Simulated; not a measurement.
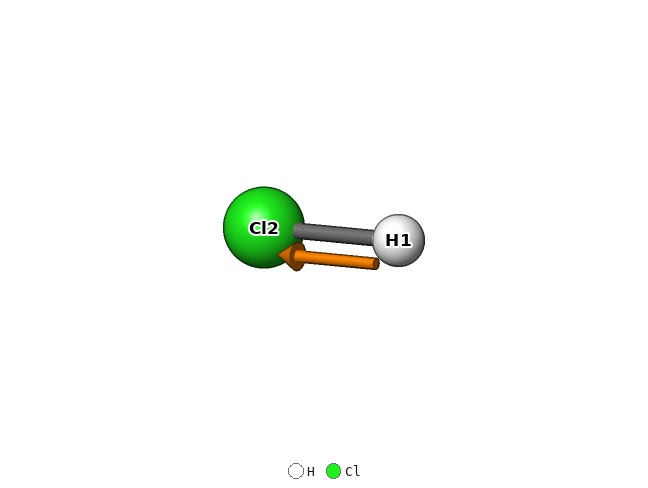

The arrows show one normal mode. Harmonic vibrations computed with RKS PBE0-D4/def2-TZVP at a stationary point of the same level.

> What kind of motion is it?

Mostly Cl–H stretching.

> Estimate its harmonic wavenumber.

2996 cm⁻¹; it is mode 1 of 1 counted from the lowest.

Run time: the PBE0-D4/def2-TZVP vibrational analysis behind this (2 atoms in its input) took 1.1 s on 4 threads of Arm Neoverse V2. The host was shared, so the time is rough. The program was a development build.
